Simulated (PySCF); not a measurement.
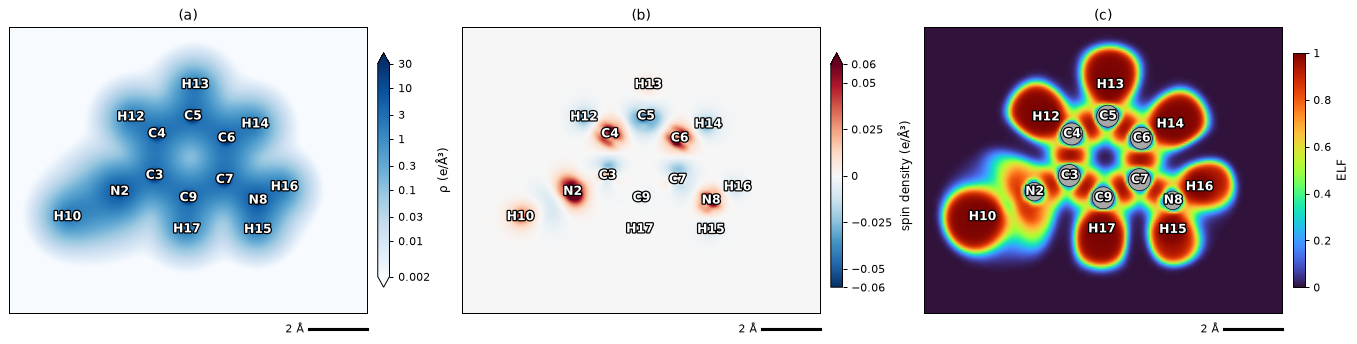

*C7H8N2 (SMILES C=Nc1cccc([NH2+])c1) (charge +1, doublet). (a) total electron density; (b) spin density; (c) electron localisation function on the plane of atoms C5, C4 and H12. Grey discs cover the atomic cores in the ELF map.*

Geometry: GFN2-xTB.

These are results of UKS B3LYP, pcH-1 on C H N, non-relativistic, mean-field spin-orbit, GIAO in PySCF, not measurements.

```yaml
atoms:
  - { symbol: C, position_ang: [3.1377, 0.6199, -0.8223] }
  - { symbol: N, position_ang: [2.0079, 0.1310, -0.9402] }
  - { symbol: C, position_ang: [0.8445, -0.1223, -0.3486] }
  - { symbol: C, position_ang: [0.6277, -1.4384, 0.1653] }
  - { symbol: C, position_ang: [-0.5999, -1.7668, 0.7010] }
  - { symbol: C, position_ang: [-1.6297, -0.8438, 0.7105] }
  - { symbol: C, position_ang: [-1.4374, 0.4654, 0.1801] }
  - { symbol: N, position_ang: [-2.4517, 1.3445, 0.2154] }
  - { symbol: C, position_ang: [-0.1946, 0.8055, -0.3521] }
  - { symbol: H, position_ang: [3.8117, 0.6005, -1.6721] }
  - { symbol: H, position_ang: [3.5100, 1.0724, 0.0986] }
  - { symbol: H, position_ang: [1.4324, -2.1552, 0.1268] }
  - { symbol: H, position_ang: [-0.7620, -2.7554, 1.1006] }
  - { symbol: H, position_ang: [-2.5973, -1.1112, 1.1074] }
  - { symbol: H, position_ang: [-2.3431, 2.2730, -0.1585] }
  - { symbol: H, position_ang: [-3.3329, 1.1025, 0.6380] }
  - { symbol: H, position_ang: [-0.0304, 1.7903, -0.7599] }
```

### Read the bonding off the picture.

Atoms in the plane: N, C and H.
C–C (1.38 Å): ρ at the midpoint is about 2.1 e/Å³; the ELF peaks at about 0.95 between the atoms: localised, covalent bonding.
N–H (1.01 Å): the density is about 3 e/Å³ at the midpoint; the ELF climbs to about 1 towards the hydrogen, as it does in any bond to H; an ordinary covalent bond to hydrogen.
C–N (1.33 Å): ρ is about 2.4 e/Å³ halfway; the ELF peaks at about 0.90 between the atoms: localised, covalent bonding.
C–C (1.43 Å): the density is about 2 e/Å³ at the midpoint; the ELF peaks at about 0.95 between the atoms; a covalent bond.
C–H (1.08 Å): ρ is about 2.1 e/Å³ halfway; the ELF climbs to about 1 towards the hydrogen (a covalent bond by its length).
The unpaired spin (1 electron) lies mostly on C6 (about 0.3), C4 (about 0.3), N2 (about 0.2) and N8 (about 0.1), in electrons by Hirshfeld's partition.

Time and hardware: the PySCF run behind this (17 atoms in its input) took 3.3 min (wall time) on one thread of AMD EPYC, with a peak memory of 1 GiB. The host was shared with other jobs.
